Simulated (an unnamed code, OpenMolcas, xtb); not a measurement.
# Ligand exchange: C3H7I + SiH3(SH) → C3H8S + SiH3I

Gas-phase species: C3H7I `CCCI`, singlet; SiH3(SH) (sulfanylsilane), singlet; C3H8S (1-propanethiol) `CCCS`, singlet; SiH3I `[SiH3]I`, singlet. The partners trade I for SH: C–I and Si–SH bonds give way to C–SH and Si–I.

Shapes, held fixed at every level: PBE0-D4/def2-TZVP. Flexible molecules stand in one conformer, not always the lowest. Programs: unnamed code, OpenMolcas 26.06, xtb 6.7.1. Electronic energies: no zero-point or thermal term.

```csv
level,kind,ΔE (kJ/mol),less CCSD(T)/def2-TZVPP
GFN1-xTB,semi-empirical,-39.7,-25.6
HF/def2-SVP,Hartree–Fock,-28.6,-14.5
PBE-D4/def2-TZVPP,GGA,-17.1,-3.0
B3LYP-D4/def2-TZVPP,global hybrid,-16.8,-2.7
PBE0-D4/def2-TZVPP,global hybrid,-20.7,-6.6
wB97M-V/def2-TZVPP,range-separated hybrid,-20.1,-6.0
wB97X-V/def2-TZVPP,range-separated hybrid,-21.1,-7.0
CCSD/def2-TZVPP,coupled cluster or CI,-16.1,-2.0
CCSD(T)/def2-TZVPP,coupled cluster or CI,-14.1,0.0
```

The highest level, CCSD(T)/def2-TZVPP, gives ΔE = -14.1 kJ/mol; the levels span -39.7 to -14.1. The column of differences is taken from that level and isn't an error. No measured value is set beside it here. For atoms past krypton def2 sets carry core potentials with scalar relativity. Outer-core shells of I are correlated, in sets that cover them unevenly.

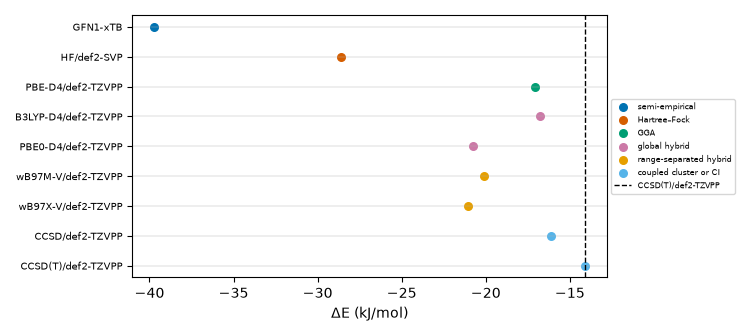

The values of the table, level by level.

Hardware: 1 to 4 threads of various AMD EPYC, Arm Neoverse and Intel Xeon processors (where recorded). The unnamed code was a development build.
